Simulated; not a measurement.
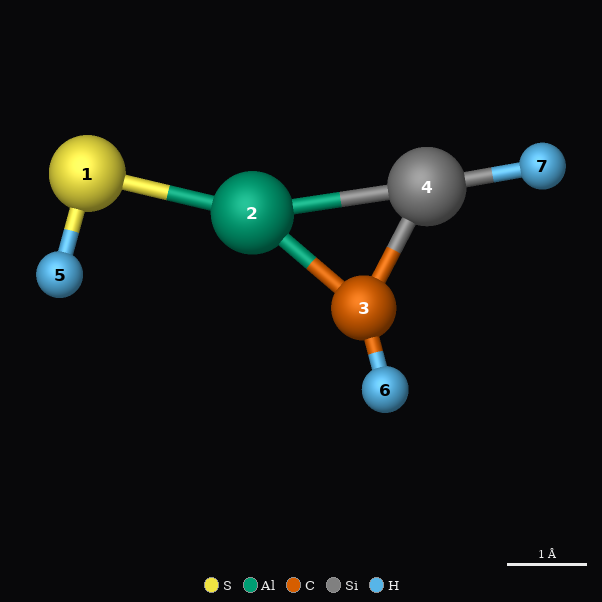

The view is orthographic, and the bar gives the scale. The geometry was computed by an optimisation with PBE0-D4/def2-TZVP. No frequency run is at hand to confirm it as a minimum.

Write Cartesian coordinates in Å in the frame of the picture: x to the right, y up, z towards the viewer, origin at the mean of the atomic positions.

```xyz
7
CH3AlSSi
S   -2.75   0.91  -0.18
Al  -0.64   0.40  -0.06
C    0.78  -0.81   0.10
Si   1.59   0.74  -0.02
H   -3.11  -0.39  -0.06
H    1.06  -1.86   0.21
H    3.07   1.00   0.00
```

The PBE0-D4/def2-TZVP relaxation behind this (7 atoms in its input) took 34 s (wall time) on 2 threads of Arm Neoverse V2. The host was shared with other jobs. The program was a development build.
